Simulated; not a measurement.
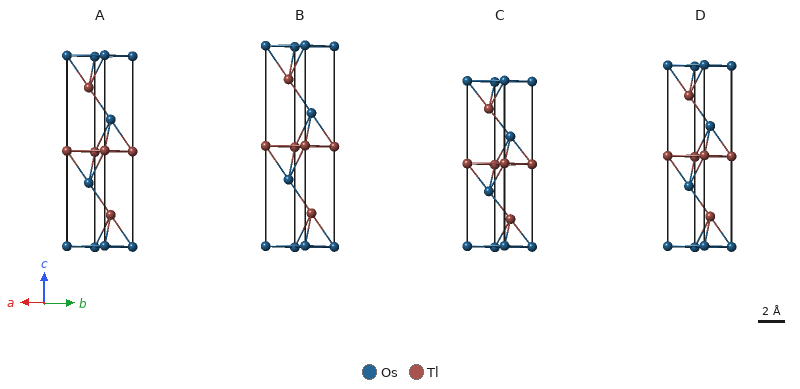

4 geometries from one relaxation of a crystal of TlOs (a generated structure, set up in R-3m), in shuffled order. The picture is a ball-and-stick view of the conventional cell (3 times the calculation's cell), seen from a free direction. Lengths and directions refer to the drawn axes.

Case: cell and atoms relaxed from a first guess.

Level of theory: DFT, r2SCAN, PAW with the program's default frozen-core files, scalar-relativistic. (plane-wave cutoff 500 eV; k-point mesh 12 × 12 × 12; occupations fermi dirac; smearing width 0.05 eV; no spin polarisation; cell and atoms relaxed; force threshold 0.005 eV/Å; at most 80 steps)

Order the frames from highest to lowest energy.

B, A, D, C. They are steps 0, 1, 2, 7, at +754 meV per atom, +319 meV per atom, +92.8 meV per atom relative to the last. The atoms keep their places relative to the cell (all moves are under 0.005 Å). The drawn cell changes as follows: a = b 3.260 → 3.075 Å (−5.7 %), c 15.976 → 13.175 Å (−17.5 %); the volume changes by −26.7 %. Some distances before and after: Os–Tl 3.261 → 2.824 Å, Tl–Tl 3.260 → 3.075 Å, Os–Os 3.260 → 3.075 Å. The space group stays R-3m (No. 166). The energy falls by 754 meV per atom in 6 accepted moves (7 points after the start). All forces vanish by symmetry, so only the cell relaxes. The pressure goes from −22.98 to −0.03 GPa. The SCF was repeated once at an unchanged geometry on a basis and grid sized afresh for the cell, which shifted the energy by 1.1 meV per atom at most. Cost: 4.4 min on 1 thread of Intel(R) Xeon(R) Processor @ 2.50GHz (Skylake/Cascade Lake), on a shared host, peak memory 0.62 GiB.
